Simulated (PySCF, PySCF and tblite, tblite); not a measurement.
# C₆H₆Cl₂: telling isomers apart by computed NMR

Aim: see whether computed shieldings tell isomers of C₆H₆Cl₂ apart.

Programs: PySCF 2.14.0 with density-fitted response routines of our own, and tblite 0.8.0. All values are computed, except where a source is named. Atoms count from 0 throughout.

## (1) The molecule as given

14 atoms, charge 0, multiplicity 1; geometry from: MMFF94s geometry. This is the first candidate.

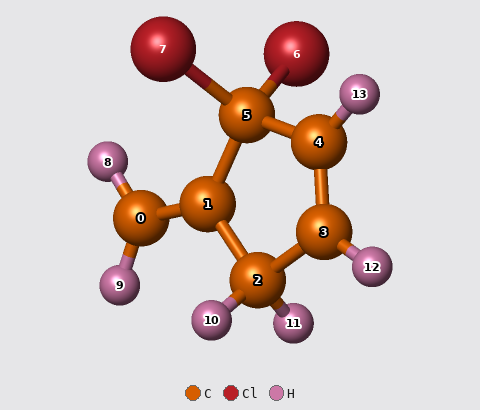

The starting geometry (carbon orange, chlorine red, hydrogen pink), atoms numbered.

## (2) GFN2-xTB relaxation, isomer A, conformer 1

What the job is given:

```
{"job": {"xc": "GFN2-xTB", "basis": "xTB", "kind": "relax"}, "charge": 0, "multiplicity": 1}
C      1.987900     0.554500    -0.294100
C      0.696400     0.192700    -0.115600
C      0.228300    -1.247100    -0.145000
C     -1.253800    -1.146800     0.103900
C     -1.642900     0.114700     0.298000
C     -0.500400     1.076900     0.175100
Cl    -0.297200     1.952100     1.706400
Cl    -0.785500     2.205400    -1.158800
H      2.281900     1.598500    -0.251700
H      2.752000    -0.175900    -0.486400
H      0.398000    -1.692400    -1.132600
H      0.699500    -1.847800     0.629500
H     -1.912600    -2.012800     0.159600
H     -2.652500     0.427500     0.489600
```

Run with:

```console
$ OMP_NUM_THREADS=1 python ens_run.py task.json out
```

This one command runs the whole study; its stages follow in the order run.

The log of the run:

```text
step      E/eV     max force
  0    -679.31208    1.874
  1    -679.35027    1.512
  2    -679.37502    0.370
  3    -679.38329    0.295
  4    -679.38912    0.259
  5    -679.39333    0.188
  6    -679.39744    0.187
  7    -679.39983    0.191
  8    -679.40131    0.113
  9    -679.40230    0.077
 10    -679.40292    0.064
 11    -679.40339    0.067
 12    -679.40388    0.074
 13    -679.40457    0.077
 14    -679.40537    0.077
 15    -679.40601    0.063
 16    -679.40641    0.040
 17    -679.40670    0.038
 18    -679.40670    0.038
 19    -679.40682    0.031
 20    -679.40702    0.044
 21    -679.40708    0.025
 22    -679.40716    0.031
 23    -679.40721    0.015
 24    -679.40723    0.011
 25    -679.40725    0.019
 26    -679.40726    0.015
 27    -679.40728    0.012
 28    -679.40729    0.011
 29    -679.40730    0.012
 30    -679.40731    0.011
 31    -679.40732    0.006
 32    -679.40732    0.006
 33    -679.40733    0.008
 34    -679.40734    0.010
 35    -679.40734    0.007
 36    -679.40734    0.003
```

Gain 0.095 eV; displacement 0.05 Å root mean square.

## (3) Shieldings, isomer A, conformer 1: mPW1PW91/pcSseg-1 in dichloromethane

What the job is given:

```
{"job": {"xc": "mPW1PW91", "basis": "pcSseg-1", "solvent": "dichloromethane", "kind": "nmr", "pop": true}, "charge": 0, "multiplicity": 1}
C      1.939523     0.573033    -0.284147
C      0.700118     0.151479    -0.108511
C      0.210362    -1.274082    -0.149208
C     -1.257061    -1.147768     0.113995
C     -1.636887     0.109363     0.288977
C     -0.481543     1.041023     0.171862
Cl    -0.251308     1.975387     1.685991
Cl    -0.738690     2.223016    -1.153140
H      2.190876     1.618298    -0.236154
H      2.743804    -0.113774    -0.482361
H      0.405111    -1.735521    -1.120309
H      0.702580    -1.886829     0.609805
H     -1.900913    -2.008786     0.149899
H     -2.626651     0.474689     0.491135
```

The log of the run:

```text
coarse grid: 13488 points
cycle   1  E = -1152.4258529941  dE =  1.241e+00  |g| = 4.857e-01  |ddm| = 3.721e+00
cycle   2  E = -1152.3755206791  dE =  5.033e-02  |g| = 6.990e-01  |ddm| = 1.103e+00
cycle   3  E = -1152.4832655771  dE = -1.077e-01  |g| = 1.062e-01  |ddm| = 7.503e-01
cycle   4  E = -1152.4858459674  dE = -2.580e-03  |g| = 4.013e-02  |ddm| = 1.593e-01
cycle   5  E = -1152.4862135371  dE = -3.676e-04  |g| = 1.215e-02  |ddm| = 4.438e-02
cycle   6  E = -1152.4862469345  dE = -3.340e-05  |g| = 2.193e-03  |ddm| = 1.272e-02
cycle   7  E = -1152.4862480301  dE = -1.096e-06  |g| = 9.177e-04  |ddm| = 3.245e-03
final grid: 122976 points
cycle   8  E = -1152.5318790289  dE = -3.934e-05  |g| = 5.251e-03  |ddm| = 3.475e-02
cycle   9  E = -1152.5318780606  dE =  9.683e-07  |g| = 5.374e-03  |ddm| = 1.132e-02
cycle  10  E = -1152.5318854598  dE = -7.399e-06  |g| = 1.083e-03  |ddm| = 6.698e-03
cycle  11  E = -1152.5318856753  dE = -2.155e-07  |g| = 3.722e-04  |ddm| = 1.486e-03
cycle  12  E = -1152.5318857081  dE = -3.282e-08  |g| = 7.889e-05  |ddm| = 3.939e-04
cycle  13  E = -1152.5318857094  dE = -1.302e-09  |g| = 2.742e-05  |ddm| = 9.033e-05
cycle  14  E = -1152.5318857096  dE = -1.737e-10  |g| = 6.042e-06  |ddm| = 2.568e-05
converged SCF energy = -1152.5318857096

GIAO shielding tensors (ppm)
atom      isotropic    diamagn.    paramagn.     s11        s22        s33       span
  0 C       59.327     248.694    -189.367    -55.890     63.439    170.433    226.323
  1 C       24.086     259.389    -235.303    -87.713     35.472    124.498    212.211
  2 C      144.182     243.544     -99.362    127.467    141.143    163.935     36.468
  3 C       42.319     252.530    -210.210    -64.733     43.480    148.210    212.943
  4 C       43.572     250.464    -206.893    -62.927     72.278    121.364    184.291
  5 C       85.089     241.308    -156.218     75.403     86.532     93.333     17.929
  6 Cl     536.848    1146.651    -609.803    257.842    385.368    967.333    709.491
  7 Cl     536.810    1146.650    -609.839    257.840    385.211    967.380    709.540
  8 H       25.144      29.309      -4.165     20.881     23.944     30.607      9.726
  9 H       25.595      29.014      -3.419     23.124     24.185     29.476      6.352
 10 H       28.162      27.747       0.415     24.104     26.619     33.761      9.657
 11 H       28.162      27.751       0.412     24.104     26.622     33.762      9.658
 12 H       25.235      29.147      -3.912     23.845     25.026     26.834      2.990
 13 H       25.443      30.441      -4.998     24.051     24.723     27.555      3.503
```

Run time: 20 s. Hardware: 1 thread of AMD EPYC 9R45, shared host.

Key values: HOMO -7.54 eV, LUMO -1.08 eV; dipole 3.88 D.

## (4) Single-point energy, isomer A, conformer 1: PBE0/def2-SVP in dichloromethane

The job, as its differences from that of step 3:

```diff
@@ -1,2 +1,2 @@
-{"job": {"xc": "mPW1PW91", "basis": "pcSseg-1", "solvent": "dichloromethane", "kind": "nmr", "pop": true}, "charge": 0, "multiplicity": 1}
+{"job": {"xc": "PBE0", "basis": "def2-SVP", "solvent": "dichloromethane", "kind": "sp"}, "charge": 0, "multiplicity": 1}
 C      1.939523     0.573033    -0.284147
```

The log of the run:

```text
coarse grid: 13488 points
cycle   1  E = -1151.3889906785  dE =  1.171e+00  |g| = 4.738e-01  |ddm| = 4.464e+00
cycle   2  E = -1151.3353521777  dE =  5.364e-02  |g| = 6.893e-01  |ddm| = 1.190e+00
cycle   3  E = -1151.4447569011  dE = -1.094e-01  |g| = 1.014e-01  |ddm| = 7.834e-01
cycle   4  E = -1151.4471956266  dE = -2.439e-03  |g| = 3.515e-02  |ddm| = 1.648e-01
cycle   5  E = -1151.4474803002  dE = -2.847e-04  |g| = 1.124e-02  |ddm| = 4.562e-02
cycle   6  E = -1151.4475097683  dE = -2.947e-05  |g| = 2.396e-03  |ddm| = 1.424e-02
cycle   7  E = -1151.4475112814  dE = -1.513e-06  |g| = 4.215e-04  |ddm| = 3.461e-03
final grid: 122976 points
cycle   8  E = -1151.5736821445  dE = -2.957e-05  |g| = 6.217e-03  |ddm| = 3.547e-02
cycle   9  E = -1151.5736795813  dE =  2.563e-06  |g| = 7.033e-03  |ddm| = 1.701e-02
cycle  10  E = -1151.5736926403  dE = -1.306e-05  |g| = 1.431e-03  |ddm| = 9.892e-03
cycle  11  E = -1151.5736931220  dE = -4.817e-07  |g| = 2.700e-04  |ddm| = 1.714e-03
cycle  12  E = -1151.5736931399  dE = -1.795e-08  |g| = 6.700e-05  |ddm| = 3.767e-04
cycle  13  E = -1151.5736931409  dE = -9.734e-10  |g| = 2.614e-05  |ddm| = 9.843e-05
converged SCF energy = -1151.5736931409
```

Run time: 6.9 s. Hardware: 1 thread of AMD EPYC 9R45, shared host.

In short: HOMO -7.39 eV, LUMO -0.87 eV; dipole 3.54 D.

## (5) Boltzmann average, isomer A: properties at mPW1PW91/pcSseg-1 in dichloromethane

What the job is given:

```
{"job": {"study": "conf", "smiles": "C=C1CC=CC1(Cl)Cl", "search": {"seed": 2278, "n_embed": 90, "ff_keep": 18, "window": 2.5, "nmax": 4, "temps": [250, 298.15, 350], "t_ref": 298.15, "order": 0.0005}, "level": {"nmr": {"xc": "mPW1PW91", "basis": "pcSseg-1", "solvent": "dichloromethane"}, "sp": {"xc": "PBE0", "basis": "def2-SVP", "solvent": "dichloromethane"}}, "kind": "conf"}, "charge": 0, "multiplicity": 1}
C      1.939523     0.573033    -0.284147
C      0.700118     0.151479    -0.108511
C      0.210362    -1.274082    -0.149208
C     -1.257061    -1.147768     0.113995
C     -1.636887     0.109363     0.288977
C     -0.481543     1.041023     0.171862
Cl    -0.251308     1.975387     1.685991
Cl    -0.738690     2.223016    -1.153140
H      2.190876     1.618298    -0.236154
H      2.743804    -0.113774    -0.482361
H      0.405111    -1.735521    -1.120309
H      0.702580    -1.886829     0.609805
H     -1.900913    -2.008786     0.149899
H     -2.626651     0.474689     0.491135
```

The log of the run:

```text
conformer  sym    E(xTB)   E(DFT)   G(298.15 K)  weight  dipole/D
    1     Cs      0.000    0.000    0.000   1.0000    3.535

mean shielding (ppm) by class
class atoms           250 K   298.15 K      350 K
  0 C  0             59.327     59.327     59.327
  1 C  1             24.086     24.086     24.086
  2 C  2            144.182    144.182    144.182
  3 C  3             42.319     42.319     42.319
  4 C  4             43.572     43.572     43.572
  5 C  5             85.089     85.089     85.089
  6 Cl 6,7          536.829    536.829    536.829
  7 H  8             25.144     25.144     25.144
  8 H  9             25.595     25.595     25.595
  9 H  10,11         28.162     28.162     28.162
 10 H  12            25.235     25.235     25.235
 11 H  13            25.443     25.443     25.443
```

The search (ETKDG, MMFF94s, GFN2-xTB) embedded 90 structures, kept 1 distinct ones after the force field and 1 after xTB; 1 was carried on (window 2.5 kcal/mol at the search's own energies). Energies: PBE0/def2-SVP in dichloromethane with D3(BJ).

The conformers at 298 K:

| no. | group | mirror pair | ΔE xTB | ΔE DFT | ΔG | weight (%) | μ (D) | A, B, C (GHz) |
| --- | --- | --- | --- | --- | --- | --- | --- | --- |
| 1 | Cs | no | 0.00 | 0.00 | 0.00 | 100.0 | 3.54 | 1.77, 1.29, 1.26 |

Energies in kcal/mol. ΔG holds xTB vibrations and rotation, symmetry numbers and mirror pairs.

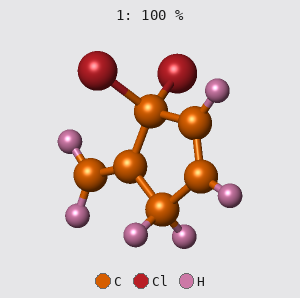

The one conformer.

Shifts against references run at the same level ($^{13}$C TMS 186.9, $^{1}$H TMS 31.74 ppm of shielding), by class of atoms, at 298 K:

| atoms | environment | average |
| --- | --- | --- |
| C1 | fully substituted alkene carbon | 162.8 |
| C3 | alkene CH | 144.5 |
| C4 | alkene CH | 143.3 |
| C0 | terminal =CH2 carbon | 127.5 |
| C5 | allylic fully substituted sp3 carbon bonded to 2 Cl | 101.8 |
| C2 | allylic sp3 CH2 | 42.7 |
| H8 | hydrogen on a terminal =CH2 carbon | 6.60 |
| H12 | hydrogen on an alkene CH | 6.51 |
| H13 | hydrogen on an alkene CH | 6.30 |
| H9 | hydrogen on a terminal =CH2 carbon | 6.15 |
| H10, H11 | hydrogen on an allylic sp3 CH2 | 3.58 |
| Cl6, Cl7 | chlorine bonded to C | 537 (σ) |

Effective distances for nuclear Overhauser effects, ⟨r⁻⁶⟩^(−1/6) over all pairs of two classes (Å): H8···H9 1.83; H12···H13 2.61; H10···H12 2.65; H9···H10 2.92; H8···H10 3.90.

## (6) GFN2-xTB relaxation, isomer B, conformer 1

What the job is given:

```
{"job": {"xc": "GFN2-xTB", "basis": "xTB", "kind": "relax"}, "charge": 0, "multiplicity": 1}
C      1.900100     0.439200    -1.913800
C      1.292900    -0.178400    -0.952200
C      0.716400    -0.816800     0.032800
C     -0.510100    -0.355100     0.689400
C     -1.005300    -1.129300     1.700200
C     -1.221400     0.924600     0.301400
Cl    -1.834300     0.881500    -1.367700
Cl    -0.205300     2.371200     0.591900
H      1.617100     0.251200    -2.942200
H      2.637000     1.196200    -1.702200
H      1.152900    -1.746200     0.364500
H     -0.532000    -2.057200     2.005000
H     -1.910900    -0.850800     2.243000
H     -2.097900     1.069400     0.927800
```

The log of the run:

```text
step      E/eV     max force
  0    -677.69837    1.673
  1    -677.73885    0.939
  2    -677.75930    0.361
  3    -677.77117    0.755
  4    -677.78052    0.418
  5    -677.78855    0.401
  6    -677.79824    0.269
  7    -677.80133    0.193
  8    -677.80488    0.134
  9    -677.80656    0.122
 10    -677.80833    0.144
 11    -677.81004    0.140
 12    -677.81197    0.134
 13    -677.81351    0.102
 14    -677.81446    0.085
 15    -677.81498    0.059
 16    -677.81541    0.064
 17    -677.81580    0.056
 18    -677.81608    0.039
 19    -677.81608    0.039
 20    -677.81619    0.037
 21    -677.81645    0.043
 22    -677.81658    0.042
 23    -677.81686    0.054
 24    -677.81715    0.098
 25    -677.81750    0.073
 26    -677.81795    0.068
 27    -677.81877    0.065
 28    -677.81907    0.057
 29    -677.81943    0.035
 30    -677.81966    0.039
 31    -677.81999    0.048
 32    -677.82033    0.053
 33    -677.82060    0.042
 34    -677.82077    0.040
 35    -677.82089    0.036
 36    -677.82102    0.037
 37    -677.82116    0.036
 38    -677.82126    0.023
 39    -677.82134    0.020
 40    -677.82139    0.017
 41    -677.82143    0.013
 42    -677.82145    0.010
 43    -677.82147    0.008
 44    -677.82148    0.008
 45    -677.82148    0.005
 46    -677.82148    0.005
 47    -677.82149    0.003
```

Relaxing gained 0.123 eV and moved the atoms by 0.09 Å on average (rms).

GFN2-xTB relaxation, isomer B, conformer 2:

What the job is given:

```
{"job": {"xc": "GFN2-xTB", "basis": "xTB", "kind": "relax"}, "charge": 0, "multiplicity": 1}
C      2.138500    -0.909900    -1.685900
C      1.523400    -0.270800    -0.733500
C      0.941200     0.348800     0.250300
C     -0.517400     0.419600     0.408100
C     -1.000000     0.996300     1.539300
C     -1.403000    -0.189100    -0.674200
Cl    -2.907700     0.737000    -0.939600
Cl    -1.795200    -1.873700    -0.257800
H      2.683400    -0.368200    -2.446000
H      2.107900    -1.991600    -1.726100
H      1.551600     0.818300     1.004200
H     -0.353600     1.415700     2.296300
H     -2.070100     1.063000     1.742000
H     -0.899600    -0.195700    -1.648800
```

The log of the run:

```text
step      E/eV     max force
  0    -677.56807    1.402
  1    -677.60284    1.625
  2    -677.63464    0.627
  3    -677.65841    0.690
  4    -677.68064    0.444
  5    -677.70541    0.397
  6    -677.72038    0.312
  7    -677.73559    0.270
  8    -677.74429    0.207
  9    -677.75064    0.168
 10    -677.75566    0.176
 11    -677.76069    0.218
 12    -677.76529    0.195
 13    -677.76857    0.128
 14    -677.77039    0.102
 15    -677.77152    0.077
 16    -677.77262    0.088
 17    -677.77384    0.085
 18    -677.77506    0.092
 19    -677.77615    0.093
 20    -677.77714    0.079
 21    -677.77804    0.079
 22    -677.77872    0.068
 23    -677.77913    0.048
 24    -677.77940    0.040
 25    -677.77962    0.042
 26    -677.77982    0.045
 27    -677.77998    0.035
 28    -677.77998    0.035
 29    -677.78005    0.023
 30    -677.78015    0.060
 31    -677.78020    0.050
 32    -677.78026    0.041
 33    -677.78041    0.044
 34    -677.78050    0.033
 35    -677.78057    0.019
 36    -677.78063    0.019
 37    -677.78070    0.028
 38    -677.78076    0.025
 39    -677.78080    0.017
 40    -677.78084    0.015
 41    -677.78087    0.020
 42    -677.78091    0.023
 43    -677.78096    0.025
 44    -677.78102    0.031
 45    -677.78110    0.031
 46    -677.78118    0.031
 47    -677.78124    0.018
 48    -677.78128    0.019
 49    -677.78131    0.021
 50    -677.78135    0.024
 51    -677.78139    0.021
 52    -677.78142    0.014
 53    -677.78145    0.013
 54    -677.78147    0.018
 55    -677.78150    0.019
 56    -677.78152    0.013
 57    -677.78154    0.011
 58    -677.78155    0.009
 59    -677.78156    0.008
 60    -677.78157    0.008
 61    -677.78158    0.006
 62    -677.78158    0.007
 63    -677.78159    0.007
 64    -677.78160    0.008
 65    -677.78161    0.009
 66    -677.78162    0.009
 67    -677.78163    0.009
 68    -677.78165    0.010
 69    -677.78166    0.010
 70    -677.78168    0.009
 71    -677.78169    0.009
 72    -677.78170    0.008
 73    -677.78171    0.009
 74    -677.78172    0.009
 75    -677.78173    0.011
 76    -677.78174    0.011
 77    -677.78175    0.012
 78    -677.78177    0.013
 79    -677.78179    0.011
 80    -677.78181    0.013
 81    -677.78183    0.015
 82    -677.78186    0.015
 83    -677.78190    0.020
 84    -677.78194    0.017
 85    -677.78196    0.011
 86    -677.78198    0.010
 87    -677.78199    0.009
 88    -677.78200    0.009
 89    -677.78201    0.011
 90    -677.78202    0.012
 91    -677.78203    0.009
 92    -677.78205    0.010
 93    -677.78206    0.011
 94    -677.78207    0.008
 95    -677.78208    0.017
 96    -677.78209    0.011
 97    -677.78209    0.006
 98    -677.78210    0.005
 99    -677.78210    0.003
```

Gain 0.214 eV; displacement 0.14 Å root mean square.

## (7) Shieldings, isomer B, conformer 1: mPW1PW91/pcSseg-1 in dichloromethane

What the job is given:

```
{"job": {"xc": "mPW1PW91", "basis": "pcSseg-1", "solvent": "dichloromethane", "kind": "nmr", "pop": false}, "charge": 0, "multiplicity": 1}
C      1.824638     0.501274    -1.901401
C      1.258728    -0.144266    -0.938589
C      0.697081    -0.810328     0.035307
C     -0.513034    -0.402339     0.732063
C     -1.041333    -1.124145     1.721205
C     -1.171173     0.872184     0.308468
Cl    -1.673275     0.788246    -1.400455
Cl    -0.069839     2.257331     0.528422
H      1.561990     0.327376    -2.932844
H      2.575943     1.252655    -1.716902
H      1.141419    -1.738233     0.371229
H     -0.586955    -2.044240     2.044216
H     -1.936508    -0.820391     2.234537
H     -2.068359     1.084404     0.892579
```

The log of the run:

```text
coarse grid: 13488 points
cycle   1  E = -1152.3815873901  dE =  1.139e+00  |g| = 4.564e-01  |ddm| = 3.859e+00
cycle   2  E = -1152.3454897877  dE =  3.610e-02  |g| = 6.258e-01  |ddm| = 1.002e+00
cycle   3  E = -1152.4346212517  dE = -8.913e-02  |g| = 9.583e-02  |ddm| = 6.105e-01
cycle   4  E = -1152.4367666962  dE = -2.145e-03  |g| = 3.769e-02  |ddm| = 1.421e-01
cycle   5  E = -1152.4370855628  dE = -3.189e-04  |g| = 1.430e-02  |ddm| = 4.526e-02
cycle   6  E = -1152.4371351689  dE = -4.961e-05  |g| = 2.473e-03  |ddm| = 1.339e-02
cycle   7  E = -1152.4371365920  dE = -1.423e-06  |g| = 8.817e-04  |ddm| = 3.141e-03
final grid: 122976 points
cycle   8  E = -1152.4836208750  dE = -3.625e-05  |g| = 5.214e-03  |ddm| = 3.951e-02
cycle   9  E = -1152.4836202806  dE =  5.944e-07  |g| = 5.159e-03  |ddm| = 1.019e-02
cycle  10  E = -1152.4836268045  dE = -6.524e-06  |g| = 1.274e-03  |ddm| = 5.906e-03
cycle  11  E = -1152.4836271663  dE = -3.618e-07  |g| = 2.497e-04  |ddm| = 1.347e-03
cycle  12  E = -1152.4836271806  dE = -1.431e-08  |g| = 7.559e-05  |ddm| = 2.376e-04
cycle  13  E = -1152.4836271818  dE = -1.171e-09  |g| = 3.143e-05  |ddm| = 9.378e-05
cycle  14  E = -1152.4836271820  dE = -2.531e-10  |g| = 7.833e-06  |ddm| = 3.648e-05
converged SCF energy = -1152.4836271820

GIAO shielding tensors (ppm)
atom      isotropic    diamagn.    paramagn.     s11        s22        s33       span
  0 C       98.907     260.332    -161.424      4.599    121.166    170.958    166.359
  1 C      -38.389     262.881    -301.270    -60.504    -49.475     -5.189     55.315
  2 C       92.442     252.219    -159.776     15.171    113.929    148.226    133.055
  3 C       36.241     260.447    -224.206    -81.299     43.312    146.710    228.009
  4 C       62.454     250.375    -187.922    -30.824     65.857    152.329    183.153
  5 C       98.700     243.404    -144.704     70.739    111.681    113.681     42.941
  6 Cl     662.175    1147.311    -485.135    354.652    638.054    993.821    639.169
  7 Cl     662.101    1147.310    -485.209    354.381    638.037    993.887    639.506
  8 H       26.112      28.855      -2.743     23.914     24.743     29.679      5.764
  9 H       26.112      28.851      -2.738     23.914     24.743     29.680      5.766
 10 H       25.664      30.167      -4.503     22.352     26.987     27.654      5.302
 11 H       26.198      29.768      -3.570     23.747     24.663     30.185      6.437
 12 H       26.111      29.532      -3.421     22.756     24.725     30.853      8.098
 13 H       25.084      29.808      -4.725     20.939     24.276     30.036      9.096
```

Wall time 18 s (1 thread of AMD EPYC 9R45, shared host).

In short: HOMO -7.02 eV, LUMO -1.15 eV; dipole 2.27 D.

## (8) Single-point energy, isomer B, conformer 1: PBE0/def2-SVP in dichloromethane

The job, as its differences from that of step 7:

```diff
@@ -1,2 +1,2 @@
-{"job": {"xc": "mPW1PW91", "basis": "pcSseg-1", "solvent": "dichloromethane", "kind": "nmr", "pop": false}, "charge": 0, "multiplicity": 1}
+{"job": {"xc": "PBE0", "basis": "def2-SVP", "solvent": "dichloromethane", "kind": "sp"}, "charge": 0, "multiplicity": 1}
 C      1.824638     0.501274    -1.901401
```

The log of the run:

```text
coarse grid: 13488 points
cycle   1  E = -1151.3422833571  dE =  1.069e+00  |g| = 4.450e-01  |ddm| = 4.335e+00
cycle   2  E = -1151.3024594984  dE =  3.982e-02  |g| = 6.183e-01  |ddm| = 1.156e+00
cycle   3  E = -1151.3933143044  dE = -9.085e-02  |g| = 9.221e-02  |ddm| = 7.127e-01
cycle   4  E = -1151.3954020730  dE = -2.088e-03  |g| = 3.307e-02  |ddm| = 1.415e-01
cycle   5  E = -1151.3956492675  dE = -2.472e-04  |g| = 1.370e-02  |ddm| = 4.299e-02
cycle   6  E = -1151.3956963316  dE = -4.706e-05  |g| = 2.282e-03  |ddm| = 1.521e-02
cycle   7  E = -1151.3956976209  dE = -1.289e-06  |g| = 5.521e-04  |ddm| = 3.266e-03
final grid: 122976 points
cycle   8  E = -1151.5229486346  dE = -3.077e-05  |g| = 6.100e-03  |ddm| = 3.963e-02
cycle   9  E = -1151.5229475221  dE =  1.113e-06  |g| = 6.547e-03  |ddm| = 1.497e-02
cycle  10  E = -1151.5229587626  dE = -1.124e-05  |g| = 1.467e-03  |ddm| = 8.737e-03
cycle  11  E = -1151.5229592969  dE = -5.343e-07  |g| = 2.143e-04  |ddm| = 1.727e-03
cycle  12  E = -1151.5229593072  dE = -1.026e-08  |g| = 8.764e-05  |ddm| = 3.030e-04
cycle  13  E = -1151.5229593090  dE = -1.872e-09  |g| = 2.674e-05  |ddm| = 1.154e-04
cycle  14  E = -1151.5229593092  dE = -1.812e-10  |g| = 8.011e-06  |ddm| = 3.793e-05
converged SCF energy = -1151.5229593092
```

Wall time 7.7 s (1 thread of AMD EPYC 9R45, shared host).

Key values: HOMO -6.89 eV, LUMO -0.98 eV; dipole 2.05 D.

(Continued in part 2 of 4.)
